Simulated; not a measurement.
Geometry relaxation, with input and output: Cu16O3 (part 1 of 5)

- system: Cu16O3 (slab, 19 atoms in the cell)
- method: DFT PBE+D3(BJ), scalar-relativistic, plane waves, PAW, no spin polarisation

The structure derives from an entry of the Crystallography Open Database. The input holds or restrains some coordinates. It belongs to a series of runs on one base structure; here: 1 O3 a cell, upright, over a bridge Cu-Cu site.

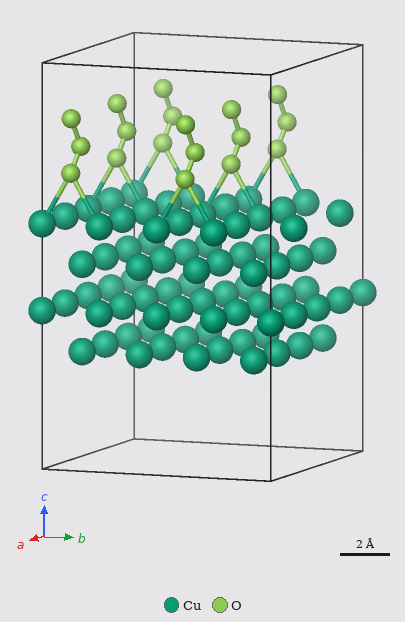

The structure as given in the input (ball-and-stick view of the 2 × 2 repeat of the cell, with the vacuum cut short, seen slightly off an axis).

**Input**
```yaml
crystal:
  lattice:
    - [5.0393684365, 0.0, 0.0]
    - [0.0, 5.0393684365, 0.0]
    - [0.0, 0.0, 25.5925573916]
  atoms:
    - { symbol: Cu, position: [0.25, 0.25, 0.3125908785] }
    - { symbol: Cu, position: [0.25, 0.75, 0.3125908785] }
    - { symbol: Cu, position: [0.75, 0.25, 0.3125908785] }
    - { symbol: Cu, position: [0.75, 0.75, 0.3125908785] }
    - { symbol: Cu, position: [0.5, 0.5, 0.3822082197] }
    - { symbol: Cu, position: [0.5, 0.0, 0.3822082197] }
    - { symbol: Cu, position: [0.0, 0.5, 0.3822082197] }
    - { symbol: Cu, position: [0.0, 0.0, 0.3822082197] }
    - { symbol: Cu, position: [0.75, 0.75, 0.4532979803] }
    - { symbol: Cu, position: [0.75, 0.25, 0.4532979803] }
    - { symbol: Cu, position: [0.25, 0.75, 0.4532979803] }
    - { symbol: Cu, position: [0.25, 0.25, 0.4532979803] }
    - { symbol: Cu, position: [0.0, 0.0, 0.5223607329] }
    - { symbol: Cu, position: [0.0, 0.5, 0.5223607329] }
    - { symbol: Cu, position: [0.5, 0.0, 0.5223607329] }
    - { symbol: Cu, position: [0.5, 0.5, 0.5223607329] }
    - { symbol: O, position: [-0.0059368417, 0.2517313868, 0.6937972928] }
    - { symbol: O, position: [-0.1259525001, 0.2868900631, 0.646705477] }
    - { symbol: O, position: [0.0, 0.25, 0.6059787929] }
basis:
  ecutwfc: 420
kpoints:
  mp_grid: { grid: [4, 4, 1] }
hamiltonian:
  xc: pbe
  dispersion: d3bj
scf:
  occupations: { method: gaussian, width: 0.1 }
output:
  forces: true
  eigenvalues: true
relax:
  adjacent_minimum: "off"
  f_tol: 0.04
  max_steps: 100
  constraints: [{ sites: [0, 1, 2, 3, 4, 5, 6, 7] }]
efield:
  axis: 3
  dipole_correction: true
  ramp_width: 0.04
```

Hardware: 4 threads of Intel Xeon (Sapphire Rapids), 16 GiB of memory available, shared host.

Launch command:
```bash
dft run input.yaml --threads 4 --pin off --max-ram 12288MiB --backend cpu --events-out ev --progress --plain --runs-dir out
```

**Output**
```
Engine: dft, x86_64-unknown-linux-gnu
Pseudopotentials: kind: paw
Pseudopotential: Cu, paw, valence charge 19, recommended cutoff 420 eV (normal), Cu.paw
Pseudopotential: O, paw, valence charge 6, recommended cutoff 420 eV (normal), O.paw
Functional definition: PBE
  parameter kappa = 0.804
  parameter beta = 0.06672455060314922
  exchange = pbe_x(kappa = kappa, mu = beta*pi^2/3)
  correlation = pbe_c(beta = beta)
Crystal: 19 atoms, lattice volume = 649.929 Å³
Basis set: ecut = 420 eV, 12729 PW (Γ), exchange–correlation on 72×72×360 points (8 copies of the dense FFT grid, shifted against one another)
Bands: 194, of which v1, the nominal top of the filled ones, is band 161 counted from 1 (160 counted from 0)
Symmetry: 1 space group operations
Space group: P1 (ITA 1), of the structure as read, at distance tolerance 8.7e-5 Å
k-points: 10 of 16 (time reversal used)
Non-local potential: Cu, projectors of the file, l = 0: 3, l = 1: 2, l = 2: 3, l = 3: 1
Non-local potential: O, projectors of the file, l = 0: 2, l = 1: 2, l = 2: 1
PAW form: soft (Blöchl's): semilocal exchange-correlation on the pseudo side does not see the compensation charge
PAW one-centre angular grid: Cu, 590 points (default); XC on 64 Gauss nodes
PAW one-centre angular grid: O, 110 points (default); XC on 64 Gauss nodes
Initial density: superposition of atomic densities (neutral atoms: chi_scale 0, normalization atom), corrected by the library's trained network
Initial wavefunctions: pseudopotential atomic-orbital guess
Functional: x = pbe(κ = 0.804, μ = 0.2195149727645171), c = pbe(β = 0.06672455060314922)
SCF iter   1: F=—  HF=-107698.595496 eV  |F-HF|=—  |Δ(HF+E_count)|=         —  Δρ=9.21e-3  dr2=2.04e0  ethr=1.77e-3  p=-0.308 e·Å  D=-8.57e-2 V/Å  ΔV_dip=2.19 eV  dr2_dipole=4.20e-1  V_vac-E_F(+/−)=6.61/4.42 eV  ⟨swp⟩=10.3  Hψ=9621  notcnv=0  defer=109
efield: sawtooth ramp at fractional position 0.9832 (placed from the atoms, in the widest stretch of the axis that holds none; the zero of the levels goes with the place), width 0.0400; the density the first Hamiltonian is built on has a dipole p = -0.308 e·Å; the dipole correction subtracts the counter field D = -8.57e-2 V/Å, which shifts the + side's vacuum level by +2.19 eV against the − side's; the planar-averaged density in the ramp window peaks in size at 4.1e-5 e/Å³
preconditioner: auto → LDOS  [metal: Δε(μ)=0.009 eV  Ē_g=8.863 eV  σ=0.100 eV  W_gap=0.05  n_scr=138 (ndim 8)  ℏωp=20.3 eV  f_vac=0.627  D(μ)=11.95/eV (n_scr^D=70)  β→1.0]
SCF iter   2: F=—  HF=-107698.475535 eV  |F-HF|=—  |Δ(HF+E_count)|=   1.20e-1  Δρ=5.26e-3  dr2=2.19e-1  ethr=6.32e-4  p=-0.307 e·Å  D=-8.54e-2 V/Å  ΔV_dip=2.19 eV  dr2_dipole=3.79e-2  V_vac-E_F(+/−)=6.73/4.54 eV  ⟨swp⟩=2.0  Hψ=2348  notcnv=0  defer=234
SCF iter   3: F=—  HF=-107698.520744 eV  |F-HF|=—  |Δ(HF+E_count)|=   4.52e-2  Δρ=4.20e-3  dr2=8.91e-2  ethr=6.80e-5  p=-0.324 e·Å  D=-9.03e-2 V/Å  ΔV_dip=2.31 eV  dr2_dipole=3.69e-3  V_vac-E_F(+/−)=6.80/4.48 eV  ⟨swp⟩=2.0  Hψ=2704  notcnv=0  defer=234
SCF iter   4: F=—  HF=-107698.517455 eV  |F-HF|=—  |Δ(HF+E_count)|=   3.29e-3  Δρ=3.49e-3  dr2=6.40e-2  ethr=2.77e-5  p=-0.317 e·Å  D=-8.82e-2 V/Å  ΔV_dip=2.26 eV  dr2_dipole=2.37e-4  V_vac-E_F(+/−)=6.78/4.53 eV  ⟨swp⟩=2.3  Hψ=2642  notcnv=0  defer=234
SCF iter   5: F=—  HF=-107698.514738 eV  |F-HF|=—  |Δ(HF+E_count)|=   2.72e-3  Δρ=1.52e-3  dr2=1.17e-2  ethr=1.99e-5  p=-0.321 e·Å  D=-8.93e-2 V/Å  ΔV_dip=2.29 eV  dr2_dipole=4.57e-4  V_vac-E_F(+/−)=6.82/4.53 eV  ⟨swp⟩=2.0  Hψ=2423  notcnv=0  defer=234
SCF iter   6: F=—  HF=-107698.514420 eV  |F-HF|=—  |Δ(HF+E_count)|=   3.18e-4  Δρ=9.09e-4  dr2=3.96e-3  ethr=3.65e-6  p=-0.324 e·Å  D=-9.02e-2 V/Å  ΔV_dip=2.31 eV  dr2_dipole=3.88e-4  V_vac-E_F(+/−)=6.84/4.53 eV  ⟨swp⟩=2.0  Hψ=2686  notcnv=0  defer=224
SCF iter   7: F=—  HF=-107698.516030 eV  |F-HF|=—  |Δ(HF+E_count)|=   1.61e-3  Δρ=6.05e-4  dr2=1.86e-3  ethr=1.23e-6  p=-0.325 e·Å  D=-9.04e-2 V/Å  ΔV_dip=2.31 eV  dr2_dipole=6.77e-5  V_vac-E_F(+/−)=6.84/4.53 eV  ⟨swp⟩=2.0  Hψ=2722  notcnv=0  defer=218
SCF iter   8: F=—  HF=-107698.517528 eV  |F-HF|=—  |Δ(HF+E_count)|=   1.50e-3  Δρ=4.47e-4  dr2=9.17e-4  ethr=5.78e-7  p=-0.326 e·Å  D=-9.07e-2 V/Å  ΔV_dip=2.32 eV  dr2_dipole=1.07e-6  V_vac-E_F(+/−)=6.84/4.52 eV  ⟨swp⟩=2.0  Hψ=2703  notcnv=0  defer=218
SCF iter   9: F=—  HF=-107698.517466 eV  |F-HF|=—  |Δ(HF+E_count)|=   6.20e-5  Δρ=2.35e-4  dr2=2.63e-4  ethr=2.85e-7  p=-0.326 e·Å  D=-9.08e-2 V/Å  ΔV_dip=2.32 eV  dr2_dipole=1.38e-5  V_vac-E_F(+/−)=6.85/4.52 eV  ⟨swp⟩=2.0  Hψ=2700  notcnv=0  defer=216
SCF iter  10: F=—  HF=-107698.517564 eV  |F-HF|=—  |Δ(HF+E_count)|=   9.72e-5  Δρ=1.46e-4  dr2=9.04e-5  ethr=8.15e-8  p=-0.326 e·Å  D=-9.08e-2 V/Å  ΔV_dip=2.32 eV  dr2_dipole=1.75e-6  V_vac-E_F(+/−)=6.85/4.52 eV  ⟨swp⟩=2.0  Hψ=2756  notcnv=0  defer=205
SCF iter  11: F=—  HF=-107698.517639 eV  |F-HF|=—  |Δ(HF+E_count)|=   7.51e-5  Δρ=1.10e-4  dr2=6.00e-5  ethr=1.24e-8  p=-0.326 e·Å  D=-9.08e-2 V/Å  ΔV_dip=2.32 eV  dr2_dipole=6.43e-6  V_vac-E_F(+/−)=6.85/4.52 eV  ⟨swp⟩=19.8  Hψ=11776  notcnv=0
SCF iter  12: F=-107698.517649 eV  HF=-107698.517650 eV  |F-HF|=1.33e-7  |Δ(HF+E_count)|=   1.09e-5  Δρ=4.24e-5  dr2=1.21e-5  ethr=1.24e-8  p=-0.326 e·Å  D=-9.08e-2 V/Å  ΔV_dip=2.32 eV  dr2_dipole=4.33e-7  V_vac-E_F(+/−)=6.85/4.52 eV  ⟨swp⟩=9.0  Hψ=7692  notcnv=0
SCF 1 converged in 12 iterations: F = -107698.517649 eV  dr2 = 1.21e-5
  greatest PAW one-centre occupation: 1.000 electrons in one spin orbital (limit 2), on the Cu atom at site 12 (counted from 0), in its partial waves of l = 0
relax step   1: F+E_penalty+E_count = -107698.51764949 eV  Δ(F+E_penalty+E_count) = +0.000e0 eV  max|allowed force component| = 4.502e0 eV/Å  Δτ_max = 0.0000 Å  (12 SCF iters, dr2 threshold 4.00e-5 eV, accepted)
Initial density: handed on by an earlier stage of this run
Initial wavefunctions: those handed on with the density
iter 1 solved again at ethr=1.75e-3 eV; its pass at ethr=3.10e-3 eV (dr2=5.65e0 eV) is discarded
SCF iter   1: F=—  HF=-107698.898194 eV  |F-HF|=—  |Δ(HF+E_count)|=         —  Δρ=2.51e-2  dr2=5.69e0  ethr=1.75e-3  p=-0.326 e·Å  D=-9.08e-2 V/Å  ΔV_dip=2.32 eV  dr2_dipole=2.04e0  V_vac-E_F(+/−)=6.91/4.59 eV  ⟨swp⟩=1.4  Hψ=6631  notcnv=0  defer=182
efield: sawtooth ramp at fractional position 0.9832 (handed on by an earlier solve), width 0.0400; the density the first Hamiltonian is built on has a dipole p = -0.326 e·Å; the dipole correction subtracts the counter field D = -9.08e-2 V/Å, which shifts the + side's vacuum level by +2.32 eV against the − side's; the planar-averaged density in the ramp window peaks in size at 2.8e-5 e/Å³
preconditioner: auto → LDOS  [metal: Δε(μ)=0.021 eV  Ē_g=8.896 eV  σ=0.100 eV  W_gap=0.12  n_scr=138 (ndim 8)  ℏωp=20.3 eV  f_vac=0.627  D(μ)=11.91/eV (n_scr^D=70)  β→1.0]
SCF iter   2: F=—  HF=-107698.649869 eV  |F-HF|=—  |Δ(HF+E_count)|=   2.48e-1  Δρ=6.44e-3  dr2=1.31e-1  ethr=1.75e-3  p=-0.330 e·Å  D=-9.19e-2 V/Å  ΔV_dip=2.35 eV  dr2_dipole=1.17e-2  V_vac-E_F(+/−)=6.88/4.52 eV  ⟨swp⟩=2.0  Hψ=2704  notcnv=0  defer=182
SCF iter   3: F=—  HF=-107698.778226 eV  |F-HF|=—  |Δ(HF+E_count)|=   1.28e-1  Δρ=3.82e-3  dr2=9.13e-2  ethr=4.07e-5  p=-0.326 e·Å  D=-9.08e-2 V/Å  ΔV_dip=2.32 eV  dr2_dipole=9.53e-3  V_vac-E_F(+/−)=6.84/4.52 eV  ⟨swp⟩=3.0  Hψ=3590  notcnv=0  defer=248
SCF iter   4: F=—  HF=-107698.784215 eV  |F-HF|=—  |Δ(HF+E_count)|=   5.99e-3  Δρ=3.27e-3  dr2=5.67e-2  ethr=2.84e-5  p=-0.324 e·Å  D=-9.02e-2 V/Å  ΔV_dip=2.31 eV  dr2_dipole=5.52e-3  V_vac-E_F(+/−)=6.84/4.53 eV  ⟨swp⟩=2.0  Hψ=2672  notcnv=0  defer=248
SCF iter   5: F=—  HF=-107698.779286 eV  |F-HF|=—  |Δ(HF+E_count)|=   4.93e-3  Δρ=1.83e-3  dr2=1.83e-2  ethr=1.76e-5  p=-0.325 e·Å  D=-9.05e-2 V/Å  ΔV_dip=2.31 eV  dr2_dipole=5.18e-4  V_vac-E_F(+/−)=6.84/4.52 eV  ⟨swp⟩=2.0  Hψ=2516  notcnv=0  defer=248
SCF iter   6: F=—  HF=-107698.781764 eV  |F-HF|=—  |Δ(HF+E_count)|=   2.48e-3  Δρ=1.27e-3  dr2=7.77e-3  ethr=5.69e-6  p=-0.324 e·Å  D=-9.03e-2 V/Å  ΔV_dip=2.31 eV  dr2_dipole=1.80e-4  V_vac-E_F(+/−)=6.83/4.52 eV  ⟨swp⟩=2.0  Hψ=2655  notcnv=0  defer=248
SCF iter   7: F=—  HF=-107698.780198 eV  |F-HF|=—  |Δ(HF+E_count)|=   1.57e-3  Δρ=9.09e-4  dr2=4.39e-3  ethr=2.41e-6  p=-0.324 e·Å  D=-9.01e-2 V/Å  ΔV_dip=2.31 eV  dr2_dipole=5.01e-4  V_vac-E_F(+/−)=6.83/4.52 eV  ⟨swp⟩=2.0  Hψ=2634  notcnv=0  defer=248
SCF iter   8: F=—  HF=-107698.781526 eV  |F-HF|=—  |Δ(HF+E_count)|=   1.33e-3  Δρ=6.26e-4  dr2=2.45e-3  ethr=1.36e-6  p=-0.323 e·Å  D=-8.99e-2 V/Å  ΔV_dip=2.30 eV  dr2_dipole=3.34e-4  V_vac-E_F(+/−)=6.82/4.52 eV  ⟨swp⟩=2.0  Hψ=2659  notcnv=0  defer=248
SCF iter   9: F=—  HF=-107698.782362 eV  |F-HF|=—  |Δ(HF+E_count)|=   8.36e-4  Δρ=4.48e-4  dr2=9.43e-4  ethr=7.61e-7  p=-0.322 e·Å  D=-8.98e-2 V/Å  ΔV_dip=2.30 eV  dr2_dipole=7.72e-7  V_vac-E_F(+/−)=6.82/4.52 eV  ⟨swp⟩=2.0  Hψ=2641  notcnv=0  defer=247
SCF iter  10: F=—  HF=-107698.782385 eV  |F-HF|=—  |Δ(HF+E_count)|=   2.32e-5  Δρ=2.91e-4  dr2=4.91e-4  ethr=2.93e-7  p=-0.322 e·Å  D=-8.97e-2 V/Å  ΔV_dip=2.30 eV  dr2_dipole=5.14e-6  V_vac-E_F(+/−)=6.82/4.52 eV  ⟨swp⟩=2.0  Hψ=2559  notcnv=0  defer=247
SCF iter  11: F=—  HF=-107698.782507 eV  |F-HF|=—  |Δ(HF+E_count)|=   1.21e-4  Δρ=1.62e-4  dr2=1.73e-4  ethr=1.53e-7  p=-0.322 e·Å  D=-8.97e-2 V/Å  ΔV_dip=2.30 eV  dr2_dipole=4.61e-6  V_vac-E_F(+/−)=6.82/4.52 eV  ⟨swp⟩=2.0  Hψ=2641  notcnv=0  defer=243
SCF iter  12: F=-107698.782614 eV  HF=-107698.782592 eV  |F-HF|=2.16e-5  |Δ(HF+E_count)|=   8.54e-5  Δρ=9.41e-5  dr2=4.32e-5  ethr=3.11e-8  p=-0.322 e·Å  D=-8.97e-2 V/Å  ΔV_dip=2.30 eV  dr2_dipole=9.28e-8  V_vac-E_F(+/−)=6.82/4.52 eV  ⟨swp⟩=14.4  Hψ=9927  notcnv=0
SCF 2 converged in 12 iterations: F = -107698.782614 eV  dr2 = 4.32e-5
[... from here on the iterations of each SCF are left out, up to the last one ...]
relax step   2: F+E_penalty+E_count = -107698.78261371 eV  Δ(F+E_penalty+E_count) = -2.650e-1 eV  max|allowed force component| = 3.518e0 eV/Å  Δτ_max = 0.1645 Å  (12 SCF iters, dr2 threshold 1.00e-4 eV, accepted)
[... from here on the SCF iterations and repeated set-up lines of each step are left out, up to the last step ...]
SCF 3 converged in 10 iterations: F = -107699.177140 eV  dr2 = 8.22e-5
relax step   3: F+E_penalty+E_count = -107699.17714015 eV  Δ(F+E_penalty+E_count) = -3.945e-1 eV  max|allowed force component| = 2.119e0 eV/Å  Δτ_max = 0.1934 Å  (10 SCF iters, dr2 threshold 1.00e-4 eV, accepted)
SCF 4 converged in 14 iterations: F = -107699.579205 eV  dr2 = 3.43e-5
relax step   4: F+E_penalty+E_count = -107699.57920453 eV  Δ(F+E_penalty+E_count) = -4.021e-1 eV  max|allowed force component| = 1.789e0 eV/Å  Δτ_max = 0.1993 Å  (14 SCF iters, dr2 threshold 1.00e-4 eV, accepted)
SCF 5 converged in 14 iterations: F = -107699.892284 eV  dr2 = 2.95e-5
relax step   5: F+E_penalty+E_count = -107699.89228371 eV  Δ(F+E_penalty+E_count) = -3.131e-1 eV  max|allowed force component| = 9.146e-1 eV/Å  Δτ_max = 0.1940 Å  (14 SCF iters, dr2 threshold 1.00e-4 eV, accepted)
SCF 6 converged in 13 iterations: F = -107700.053941 eV  dr2 = 3.48e-5
relax step   6: F+E_penalty+E_count = -107700.05394113 eV  Δ(F+E_penalty+E_count) = -1.617e-1 eV  max|allowed force component| = 6.002e-1 eV/Å  Δτ_max = 0.2000 Å  (13 SCF iters, dr2 threshold 1.00e-4 eV, accepted)
SCF 7 converged in 14 iterations: F = -107700.140148 eV  dr2 = 7.56e-6
relax step   7: F+E_penalty+E_count = -107700.14014756 eV  Δ(F+E_penalty+E_count) = -8.621e-2 eV  max|allowed force component| = 7.488e-1 eV/Å  Δτ_max = 0.1949 Å  (14 SCF iters, dr2 threshold 9.41e-5 eV, accepted)
SCF 8 converged in 16 iterations: F = -107700.300812 eV  dr2 = 5.18e-7
relax step   8: F+E_penalty+E_count = -107700.30081248 eV  Δ(F+E_penalty+E_count) = -1.607e-1 eV  max|allowed force component| = 7.572e-1 eV/Å  Δτ_max = 0.1947 Å  (16 SCF iters, dr2 threshold 1.00e-4 eV, accepted)
SCF 9 converged in 13 iterations: F = -107700.491950 eV  dr2 = 2.04e-5
relax step   9: F+E_penalty+E_count = -107700.49195016 eV  Δ(F+E_penalty+E_count) = -1.911e-1 eV  max|allowed force component| = 6.967e-1 eV/Å  Δτ_max = 0.1953 Å  (13 SCF iters, dr2 threshold 1.00e-4 eV, accepted)
SCF 10 converged in 15 iterations: F = -107700.670840 eV  dr2 = 1.15e-5
relax step  10: F+E_penalty+E_count = -107700.67084049 eV  Δ(F+E_penalty+E_count) = -1.789e-1 eV  max|allowed force component| = 4.445e-1 eV/Å  Δτ_max = 0.2000 Å  (15 SCF iters, dr2 threshold 1.00e-4 eV, accepted)
SCF 11 converged in 14 iterations: F = -107700.745540 eV  dr2 = 2.61e-5
relax step  11: F+E_penalty+E_count = -107700.74554041 eV  Δ(F+E_penalty+E_count) = -7.470e-2 eV  max|allowed force component| = 3.020e-1 eV/Å  Δτ_max = 0.2000 Å  (14 SCF iters, dr2 threshold 8.04e-5 eV, accepted)
SCF 12 converged in 16 iterations: F = -107700.798499 eV  dr2 = 1.49e-5
relax step  12: F+E_penalty+E_count = -107700.79849855 eV  Δ(F+E_penalty+E_count) = -5.296e-2 eV  max|allowed force component| = 1.526e-1 eV/Å  Δτ_max = 0.1963 Å  (16 SCF iters, dr2 threshold 3.71e-5 eV, accepted)
SCF 13 converged in 17 iterations: F = -107700.850384 eV  dr2 = 5.92e-6
relax step  13: F+E_penalty+E_count = -107700.85038353 eV  Δ(F+E_penalty+E_count) = -5.188e-2 eV  max|allowed force component| = 2.082e-1 eV/Å  Δτ_max = 0.1953 Å  (17 SCF iters, dr2 threshold 5.95e-6 eV, accepted)
SCF 14 converged in 16 iterations: F = -107700.913060 eV  dr2 = 3.45e-6
relax step  14: F+E_penalty+E_count = -107700.91306000 eV  Δ(F+E_penalty+E_count) = -6.268e-2 eV  max|allowed force component| = 1.764e-1 eV/Å  Δτ_max = 0.1951 Å  (16 SCF iters, dr2 threshold 1.11e-5 eV, accepted)
SCF 15 converged in 14 iterations: F = -107700.977007 eV  dr2 = 2.02e-5
relax step  15: F+E_penalty+E_count = -107700.97700680 eV  Δ(F+E_penalty+E_count) = -6.395e-2 eV  max|allowed force component| = 1.793e-1 eV/Å  Δτ_max = 0.1951 Å  (14 SCF iters, dr2 threshold 2.23e-5 eV, accepted)
SCF 16 converged in 14 iterations: F = -107701.027825 eV  dr2 = 1.88e-5
relax step  16: F+E_penalty+E_count = -107701.02782466 eV  Δ(F+E_penalty+E_count) = -5.082e-2 eV  max|allowed force component| = 1.700e-1 eV/Å  Δτ_max = 0.1944 Å  (14 SCF iters, dr2 threshold 2.31e-5 eV, accepted)
SCF 17 converged in 14 iterations: F = -107701.062715 eV  dr2 = 1.74e-5
```
